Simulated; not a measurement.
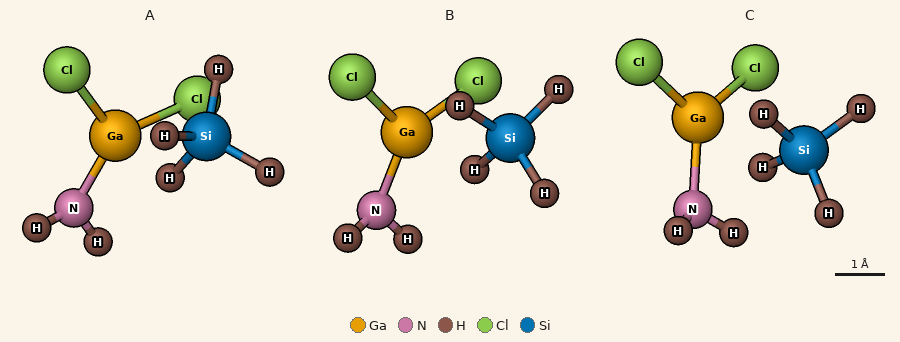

3 geometries from one relaxation of GaSiNH₆Cl₂, in shuffled order. The picture is a ball-and-stick view, seen from a free direction.

The run was meant to prepare an end point of a later path (reaction) calculation, from a guessed geometry; whether the relaxed structure still is that end point isn't judged here.

Method: RKS LDA/def2-SVP. Settings: no spin polarisation; force threshold 0.03 eV/Å; at most 50 steps.

Question: Put them in the order of the run, from the start to the converged end.

Answer: C, B, A. They are steps 0, 6, 14, at +36.3 kJ/mol, +8.49 kJ/mol relative to the last. The largest moves after the best rigid fit, 1.22 Å, are those of Cl and H atoms. By element the largest moves are Cl 1.22 Å, H 1.21 Å, Ga 0.57 Å, N 0.48 Å, Si 0.29 Å. Among the contacts that change: Ga–Si 3.529 → 3.145 Å, Ga–H 2.266 → 2.054 Å, Ga–N 1.877 → 1.790 Å, H–Si 1.488 → 1.533 Å. Bond angles that change, for instance: Ga–N–H 115.2° → 120.5°, Ga–N–H 114.8° → 120.2°, H–Si–H 110.0° → 106.9°. Over 14 geometry steps the energy falls by 36.3 kJ/mol. The largest force component goes from 1.6 to 0.027 eV/Å. Cost: 15 s on 4 threads of Intel(R) Xeon(R) CPU @ 2.60GHz (Ice Lake), with other jobs on the host, peak memory 0.22 GiB.

Limits of the set-up: the start holds two separate molecules, 2.3 Å apart at their closest, whose relative position is a soft coordinate and is computed without a dispersion correction.
